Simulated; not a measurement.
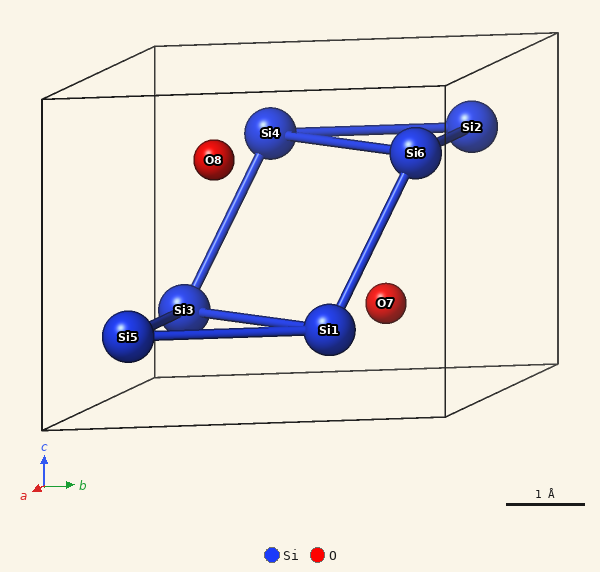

The structure (ball-and-stick view of the cell of the calculation, seen slightly off an axis; atoms are numbered from 1 in the order of the input).

Si$_{3}$O: single-point calculation

- system: Si$_{3}$O (P6₃/mmc, 8 atoms in the cell)
- method: DFT PBE, scalar-relativistic, plane waves, PAW, spin-polarised

The structure was made by swapping elements on the sites of another compound; it need not be a known phase. It belongs to a series of runs on one base structure; here: Ni3Sn (D0_19) type (P6_3/mmc, No. 194). Figures and captions count atoms from 1; the log counts them from 0 in places.

### Input file
```yaml
crystal:
  lattice:
    - [5.3414368932, 0.0, 0.0]
    - [-2.6707184466, 4.6258200422, 0.0]
    - [0.0, 0.0, 4.2873272495]
  atoms:
    - { symbol: Si, position: [0.833, 0.666, 0.25] }
    - { symbol: Si, position: [0.167, 0.833, 0.75] }
    - { symbol: Si, position: [0.334, 0.167, 0.25] }
    - { symbol: Si, position: [0.167, 0.334, 0.75] }
    - { symbol: Si, position: [0.833, 0.167, 0.25] }
    - { symbol: Si, position: [0.666, 0.833, 0.75] }
    - { symbol: O, position: [0.3333333333, 0.6666666667, 0.25], spin: 1.0 }
    - { symbol: O, position: [0.6666666667, 0.3333333333, 0.75], spin: 1.0 }
basis:
  ecutwfc: 420
kpoints:
  mp_grid: { grid: [6, 6, 4] }
hamiltonian:
  xc: pbe
scf:
  occupations: { method: gaussian, width: 0.1 }
  lower_state_search: "off"
output:
  forces: true
  stress: true
  eigenvalues: true
  populations: true
magnetization:
  spin_polarized: true
```

Hardware: 1 thread of Intel Xeon @ 2.90GHz (Ice Lake), 192 GiB of memory available, shared host.

Launched with:
```bash
dft run input.yaml --threads 1 --pin off --max-ram 2560MiB --backend cpu --events-out ev --progress --plain --runs-dir out
```

### The program's output
```
Engine: dft, x86_64-unknown-linux-gnu
Pseudopotentials: kind: paw
Pseudopotential: Si, paw, valence charge 4, recommended cutoff 420 eV (normal), Si.paw
Pseudopotential: O, paw, valence charge 6, recommended cutoff 420 eV (normal), O.paw
Functional definition: PBE
  parameter kappa = 0.804
  parameter beta = 0.06672455060314922
  exchange = pbe_x(kappa = kappa, mu = beta*pi^2/3)
  correlation = pbe_c(beta = beta)
Crystal: 8 atoms, lattice volume = 105.934 Å³
Basis set: ecut = 420 eV, 2061 PW (Γ), exchange–correlation on 72×72×60 points (8 copies of the dense FFT grid, shifted against one another)
Bands: 27, of which v1, the nominal top of the filled ones, is band 18 counted from 1 (17 counted from 0)
Symmetry: 24 space group operations
Space group: P63/mmc (ITA 194), of the structure as read, at distance tolerance 4.7e-5 Å
Magnetic group: BNS 194.263 (UNI 1493), of the structure as read, at distance tolerance 4.7e-5 Å
k-points: 21 of 144
Non-local potential: Si, projectors of the file, l = 0: 2, l = 1: 2, l = 2: 2
Non-local potential: O, projectors of the file, l = 0: 2, l = 1: 2, l = 2: 1
PAW form: soft (Blöchl's): semilocal exchange-correlation on the pseudo side does not see the compensation charge
PAW one-centre angular grid: Si, 110 points (default); XC on 64 Gauss nodes
PAW one-centre angular grid: O, 110 points (default); XC on 64 Gauss nodes
Starting moments: Σ|m| = 2 μB on 2 of 8 sites
Initial wavefunctions: pseudopotential atomic-orbital guess
Functional: x = pbe(κ = 0.804, μ = 0.2195149727645171), c = pbe(β = 0.06672455060314922)
SCF iter   1: F=—  HF=-4944.429902 eV  |F-HF|=—  |Δ(HF+E_count)|=         —  Δρ=8.45e-2 (↑8.45e-2 ↓6.00e-2)  dr2=3.40e1  dr2_m=1.72e-1  M=1.424 μB ∫|m|=1.478 μB  β_m=0.30  ethr=3.10e-3  ⟨swp⟩=7.1  Hψ=6167  notcnv=0  defer=1
preconditioner: auto → Kerker (q_TF=auto, 2.279 Å⁻¹)  [metal: Δε(μ)=0.007 eV  Ē_g=8.683 eV  σ=0.100 eV  W_gap=0.04  n_scr=20 (ndim 8)  ℏωp=21.6 eV  f_vac=0.000  D(μ)=3.95/eV (n_scr^D=26)]
spin=Collinear: Kerker preconditioning applied to the charge; magnetization (m = ρ↑ − ρ↓) channel mixes plain (no charge-response kernel on spin).
SCF iter   2: F=—  HF=-4940.654167 eV  |F-HF|=—  |Δ(HF+E_count)|=    3.78e0  Δρ=3.04e-2 (↑1.73e-2 ↓3.04e-2)  dr2=2.27e0  dr2_m=2.22e-1  M=1.169 μB ∫|m|=1.228 μB  β_m=0.30  ethr=3.10e-3  ⟨swp⟩=3.5  Hψ=2830  notcnv=0  defer=106
SCF iter   3: F=—  HF=-4940.438137 eV  |F-HF|=—  |Δ(HF+E_count)|=   2.16e-1  Δρ=1.72e-2 (↑1.59e-2 ↓1.72e-2)  dr2=1.25e0  dr2_m=1.47e-1  M=1.109 μB ∫|m|=1.159 μB  β_m=0.30  ethr=3.10e-3  ⟨swp⟩=2.1  Hψ=1682  notcnv=0  defer=90
SCF iter   4: F=—  HF=-4940.189376 eV  |F-HF|=—  |Δ(HF+E_count)|=   2.49e-1  Δρ=1.32e-2 (↑1.32e-2 ↓9.86e-3)  dr2=3.59e-2  dr2_m=1.22e-1  M=1.093 μB ∫|m|=1.117 μB  β_m=0.30  ethr=3.10e-3  ⟨swp⟩=2.5  Hψ=1954  notcnv=0  defer=90
SCF iter   5: F=—  HF=-4940.216433 eV  |F-HF|=—  |Δ(HF+E_count)|=   2.71e-2  Δρ=1.05e-2 (↑9.68e-3 ↓1.05e-2)  dr2=1.46e-2  dr2_m=9.58e-2  M=1.008 μB ∫|m|=1.030 μB  β_m=0.30  ethr=9.97e-5  ⟨swp⟩=2.0  Hψ=1752  notcnv=0  defer=91
SCF iter   6: F=—  HF=-4940.238336 eV  |F-HF|=—  |Δ(HF+E_count)|=   2.19e-2  Δρ=9.54e-3 (↑9.54e-3 ↓7.45e-3)  dr2=7.58e-3  dr2_m=6.97e-2  M=0.931 μB ∫|m|=0.951 μB  β_m=0.30  ethr=4.05e-5  ⟨swp⟩=2.3  Hψ=1729  notcnv=0  defer=86
SCF iter   7: F=—  HF=-4940.253009 eV  |F-HF|=—  |Δ(HF+E_count)|=   1.47e-2  Δρ=7.92e-3 (↑7.24e-3 ↓7.92e-3)  dr2=8.39e-4  dr2_m=5.57e-2  M=0.872 μB ∫|m|=0.888 μB  β_m=0.30  ethr=2.11e-5  ⟨swp⟩=1.6  Hψ=1390  notcnv=0  defer=86
Mixer restart at iter 7: flushing history
spin-set hold released at iteration 7 (site moments contracting): the magnetisation degrees of freedom join the quasi-Newton model from the next iteration; the mixer history was flushed
SCF iter   8: F=—  HF=-4940.264839 eV  |F-HF|=—  |Δ(HF+E_count)|=   1.18e-2  Δρ=6.75e-3 (↑6.53e-3 ↓6.75e-3)  dr2=3.12e-4  dr2_m=4.27e-2  M=0.812 μB ∫|m|=0.826 μB  β_m=0.32  ethr=2.33e-6  ⟨swp⟩=2.0  Hψ=1687  notcnv=0  defer=86
SCF iter   9: F=—  HF=-4940.292218 eV  |F-HF|=—  |Δ(HF+E_count)|=   2.74e-2  Δρ=4.47e-3 (↑2.84e-3 ↓4.47e-3)  dr2=3.56e-3  dr2_m=1.29e-2  M=0.602 μB ∫|m|=0.608 μB  β_m=0.50  ethr=8.66e-7  ⟨swp⟩=3.1  Hψ=2294  notcnv=0  defer=86
SCF iter  10: F=—  HF=-4940.303096 eV  |F-HF|=—  |Δ(HF+E_count)|=   1.09e-2  Δρ=1.36e-3 (↑1.20e-3 ↓1.36e-3)  dr2=1.90e-3  dr2_m=1.10e-3  M=0.309 μB ∫|m|=0.310 μB  β_m=0.75  ethr=8.66e-7  ⟨swp⟩=3.3  Hψ=2486  notcnv=0  defer=86
SCF iter  11: F=—  HF=-4940.304511 eV  |F-HF|=—  |Δ(HF+E_count)|=   1.42e-3  Δρ=7.58e-4 (↑6.75e-4 ↓7.58e-4)  dr2=1.70e-4  dr2_m=4.64e-4  M=0.246 μB ∫|m|=0.247 μB  β_m=0.88  ethr=8.66e-7  ⟨swp⟩=2.0  Hψ=1958  notcnv=0  defer=86
SCF iter  12: F=—  HF=-4940.305700 eV  |F-HF|=—  |Δ(HF+E_count)|=   1.19e-3  Δρ=3.31e-4 (↑3.31e-4 ↓2.53e-4)  dr2=1.20e-5  dr2_m=8.09e-5  M=0.121 μB ∫|m|=0.121 μB  β_m=0.94  ethr=4.72e-7  ⟨swp⟩=2.0  Hψ=1826  notcnv=0  defer=86
SCF iter  13: F=—  HF=-4940.305970 eV  |F-HF|=—  |Δ(HF+E_count)|=   2.70e-4  Δρ=1.18e-4 (↑8.06e-5 ↓1.18e-4)  dr2=1.81e-6  dr2_m=9.03e-6  M=0.038 μB ∫|m|=0.038 μB  β_m=0.97  ethr=3.35e-8  ⟨swp⟩=3.5  Hψ=2501  notcnv=0  defer=86
SCF iter  14: F=—  HF=-4940.306002 eV  |F-HF|=—  |Δ(HF+E_count)|=   3.23e-5  Δρ=1.67e-5 (↑1.67e-5 ↓1.51e-5)  dr2=4.71e-7  dr2_m=9.44e-8  M=-0.003 μB ∫|m|=0.003 μB  β_m=0.98  ethr=5.02e-9  ⟨swp⟩=3.4  Hψ=2580  notcnv=0  defer=84
iter 15 did not close the SCF: its close was put off for a magnetic moment that had not settled (scf_convergence_deferred on its scf_iter line)
SCF iter  15: F=-4940.306003 eV  HF=-4940.306002 eV  |F-HF|=3.30e-8  |Δ(HF+E_count)|=   8.92e-9  Δρ=8.83e-6 (↑8.83e-6 ↓7.10e-6)  dr2=2.19e-8  dr2_m=5.76e-8  M=-0.003 μB ∫|m|=0.003 μB  β_m=0.99  ethr=2.78e-10  ⟨swp⟩=9.2  Hψ=5586  notcnv=0
iter 16 did not close the SCF: its close was put off for a magnetic moment that had not settled (scf_convergence_deferred on its scf_iter line)
SCF iter  16: F=-4940.306003 eV  HF=-4940.306003 eV  |F-HF|=3.87e-10  |Δ(HF+E_count)|=   2.19e-7  Δρ=9.10e-7 (↑8.76e-7 ↓9.10e-7)  dr2=1.32e-9  dr2_m=4.41e-10  M=-0.000 μB ∫|m|=0.000 μB  β_m=1.00  ethr=6.09e-11  ⟨swp⟩=1.6  Hψ=3982  notcnv=0
SCF iter  17: F=-4940.306003 eV  HF=-4940.306003 eV  |F-HF|=7.28e-12  |Δ(HF+E_count)|=   1.09e-9  Δρ=1.72e-7 (↑1.72e-7 ↓9.68e-8)  dr2=2.50e-11  dr2_m=9.22e-12  M=-0.000 μB ∫|m|=0.000 μB  ethr=3.66e-12  ⟨swp⟩=1.0  Hψ=3131  notcnv=0
WARN: the starting moments were not kept: the SCF closed with an absolute magnetisation of 7.0e-6 μB, where they sum to 2 μB in size (2 sites). That is at most 0.1 of that sum. Measured as dr2_m measures the in/out step, that magnetisation stands 5.2e-12 eV from none, at or under the dr2_threshold of 1.0e-7 eV: it is no larger than a step whose dr2_m would equal this threshold. The system may hold no moment; this SCF shows only that its start led to no more than that. To try another start: raise the starting moments (crystal.atoms[].spin, magnetization.per_species, magnetization.initial_magnetization, or on a non-collinear deck that types none of these the spinor_matrix: blocks that start its atoms; where the total moment is fixed, keep their sum and leave initial_magnetization as it is; typed ones take the place of any that the run laid by itself, positive ones on a crystal's lanthanoids without a Hubbard term where scf.initial_density.shell_occupations: [] is typed) or, if the notice of its spin-set hold's release reads "site moments contracting" or "site moments show no strong build", lengthen the hold (scf.mixing.spin_hold: { on: { confirm: 4 } }). Each may lead to a state that holds a moment. A second SCF, from the converged charge density, with the starting moments and any scf.initial_density.shell_occupations laid on it anew, would have followed, and was not run: the deck does not ask for one (magnetization.retry_lost_moments is false, the default). To let it run, set magnetization.retry_lost_moments: true and run the deck again, where that key's refused combinations let it; where memory then withholds it, that run's warning says so.
SCF 1 converged in 17 iterations: F = -4940.306003 eV  dr2 = 2.50e-11
  greatest PAW one-centre occupation: 0.887 electrons in one spin orbital (limit 2), on the O atom at site 7 (counted from 0), in its partial waves of l = 0
```

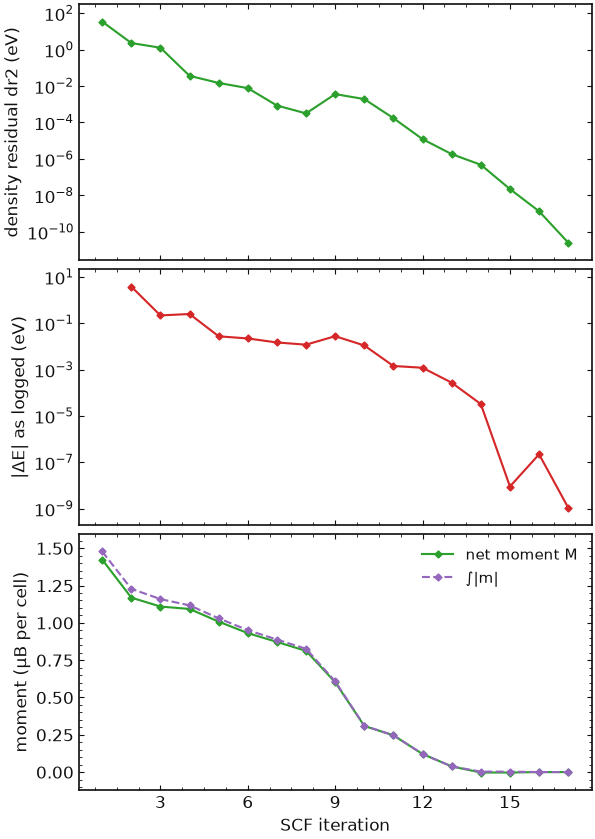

Convergence of the self-consistent field: density residual dr2, size of the energy change and magnetic moment against the SCF iteration. The residual comes down, with one marked jump up, by a factor of about 10, at step 9. The net moment goes from 1.4 to 0.0 μB per cell, and ∫|m| falls to zero.

```
SCF converged after 17 iterations
Magnetization: -0.0000 μB (18.0000 up, 18.0000 down)
Absolute magnetization: 0.0000 μB (∫|ρ↑−ρ↓|, with the PAW one-centre terms)
Spin contamination: 0.0000 ħ² per cell (⟨S²⟩ above its minimum at these occupations)
Per-site moments (μB) at R_I (Å): [(-1.5325702769421465e-7, 1.0885133238576903), (-1.5325702772156008e-7, 1.08851332385769), (-1.532570277100884e-7, 1.0885133238576903), (-1.5325702761473858e-7, 1.0885133238576903), (-1.532570277855051e-7, 1.08851332385769), (-1.532570276662561e-7, 1.0885133238576903), (3.8433534969663677e-7, 1.08851332385769), (3.843353496607856e-7, 1.08851332385769)]
Free energy (F): -4940.306003 eV
Harris-Foulkes:  -4940.306003 eV  (|F-HF|=7.28e-12)
Internal energy: -4940.269607 eV  (E = F + TS)
E sigma→0 (E₀):  -4940.287805 eV
Entropy (-TS):   -0.036396 eV (-4.549 meV/atom)
Fermi energy:    9.394512 eV
--- Per-component energies (eV) ---
  E_band       = 113.175857
  E_kinetic    = 581.837947
  E_local      = -746.363166  (includes V_loc(G=0)·N_el)
  E_nonlocal   = 249.825188
  E_hartree    = 287.688740
  E_xc         = -479.060741
  E_vxc        = -468.993373  (∫ρ·V_xc dr)
  E_paw        = -3385.189241  (= ΣΔE_a)
  E_vpaw       = -78.512931  (= ΣTr[D̂ρ^β])
  E_aug_tail   = 0.004590  (compensation charges beyond the density's cutoff)
  E_ewald      = -1449.012925
  E_smearing   = -0.036396  (= −TS)
  E_closure    = 0.000000  (closes the sum)
  Σ components = -4940.306003   (vs F -4940.306003, Δ=0.00e0)
--- Forces (eV/Å), atoms counted from 1 ---
  atom   1  Si     0.00000000    -0.33833072     0.00000000
  atom   2  Si     0.29300300    -0.16916536     0.00000000
  atom   3  Si     0.29300300     0.16916536     0.00000000
  atom   4  Si     0.00000000     0.33833072     0.00000000
  atom   5  Si    -0.29300300     0.16916536     0.00000000
  atom   6  Si    -0.29300300    -0.16916536     0.00000000
  atom   7  O      0.00000000    -0.00000000     0.00000000
  atom   8  O      0.00000000     0.00000000     0.00000000
  max |Σ_I F_I| component: 1.04e-16 eV/Å
--- Stress (GPa, compression-positive) ---
       -5.709009      -0.000000       0.000000
        0.000000      -5.709009       0.000000
        0.000000       0.000000       9.379167
  P = ⅓ Tr σ = -0.6796 GPa (-6.796 kbar)
--- Band table (eV; the first three rows and the last of 42) ---
  k-point 0 ↑: bands = ["-8.8173", "-8.1753", "-2.5947", "1.4466", "1.4466", "2.2978", "2.2978", "2.5195", "2.8914", "3.8438", "5.9223", "6.7110", "6.7110", "6.8969", "7.5698", "8.3848", "8.3848", "8.6478", "8.6478", "11.0820", "11.0820", "11.3513", "11.3513", "11.5526", "11.5526", "13.7510", "14.5774"]
  k-point 1 ↑: bands = ["-8.6773", "-8.2162", "-2.3475", "0.0879", "1.9139", "1.9139", "2.7101", "2.7101", "3.2772", "4.6785", "5.6748", "5.6748", "5.7376", "5.7376", "6.1531", "7.1891", "9.8389", "9.8389", "9.9302", "9.9302", "10.1171", "13.6446", "13.6446", "13.8609", "14.1745", "14.2357", "14.2357"]
  k-point 2 ↑: bands = ["-8.3957", "-8.3957", "-1.5386", "-1.5386", "3.2076", "3.2076", "3.2076", "3.2076", "3.3375", "3.3375", "4.1274", "4.1274", "4.1274", "4.1274", "8.6283", "8.6283", "9.8239", "9.8239", "9.8239", "9.8239", "11.3246", "11.3246", "15.4430", "15.4430", "16.0267", "16.0267", "16.6154"]
  k-point 20 ↓: bands = ["-8.3399", "-8.3399", "-0.9179", "-0.9179", "-0.4122", "-0.4122", "2.9194", "2.9194", "4.7110", "4.7110", "5.5756", "5.5756", "8.2345", "8.2345", "8.6306", "8.6306", "9.2185", "9.2185", "9.3464", "9.3464", "12.3160", "12.3160", "12.4220", "12.4220", "12.5682", "12.5682", "14.2294"]
--- Löwdin populations: 8 sites ---
  site symbol       q [e]    m [muB]
     0     Si      3.6913    -0.0000
     1     Si      3.6913    -0.0000
     2     Si      3.6913    -0.0000
     3     Si      3.6913    -0.0000
     4     Si      3.6913    -0.0000
     5     Si      3.6913    -0.0000
     6      O      6.6247     0.0000
     7      O      6.6247     0.0000
  spilling = 0.016738 (of n_electrons = 36.000000)
```

### File populations.tsv
```
# site	symbol	l	j	q_up	q_dn
# orbitals = lowdin
# n_electrons = 36.000000
# spilling = 0.016738
0	Si	0_3S	-	0.722323	0.722323
0	Si	1_3P	-	1.123350	1.123351
1	Si	0_3S	-	0.722323	0.722323
1	Si	1_3P	-	1.123350	1.123351
2	Si	0_3S	-	0.722323	0.722323
2	Si	1_3P	-	1.123350	1.123351
3	Si	0_3S	-	0.722323	0.722323
3	Si	1_3P	-	1.123350	1.123351
4	Si	0_3S	-	0.722323	0.722323
4	Si	1_3P	-	1.123350	1.123351
5	Si	0_3S	-	0.722323	0.722323
5	Si	1_3P	-	1.123350	1.123351
6	O	0_2S	-	0.972440	0.972440
6	O	1_2P	-	2.339898	2.339897
7	O	0_2S	-	0.972440	0.972440
7	O	1_2P	-	2.339898	2.339897
```

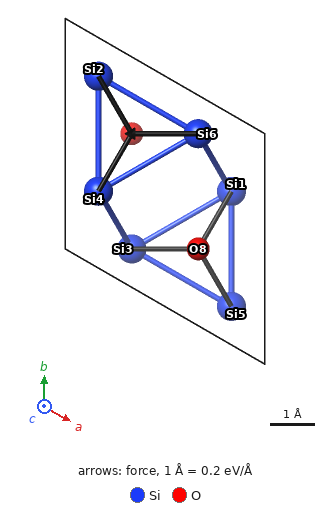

Forces on the atoms as black arrows (ball-and-stick view of the cell of the calculation, along the c axis; atoms are numbered from 1 in the order of the input). The largest act on all 6 Si atoms (0.34 eV/Å). The geometry is not a stationary point of this energy.

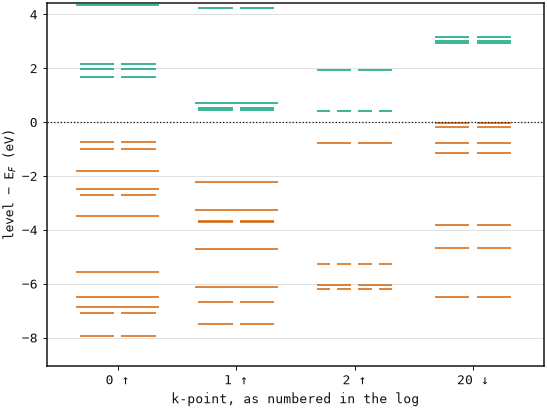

Kohn–Sham levels near the Fermi level (dotted) at the few k-points that the log prints; levels within 0.02 eV of each other stand side by side. The system is metallic on the full mesh.

### Summary

- outcome: converged
- space group (tolerance 0.01 Å): P6₃/mmc (194)
- electrons treated: 36
- free energy: −4940.3060 eV
- Fermi energy: 9.395 eV
- gap on the k-point mesh: none (metallic)
- net moment of the cell: 0.00 μB
- integrated absolute moment: 0.00 μB
- pressure: −0.68 GPa
- largest force (length of the vector): 0.338 eV/Å
- wall time: 14 s
- peak memory: 0.45 GiB

### Remarks

The program warns: some starting moments were not kept.
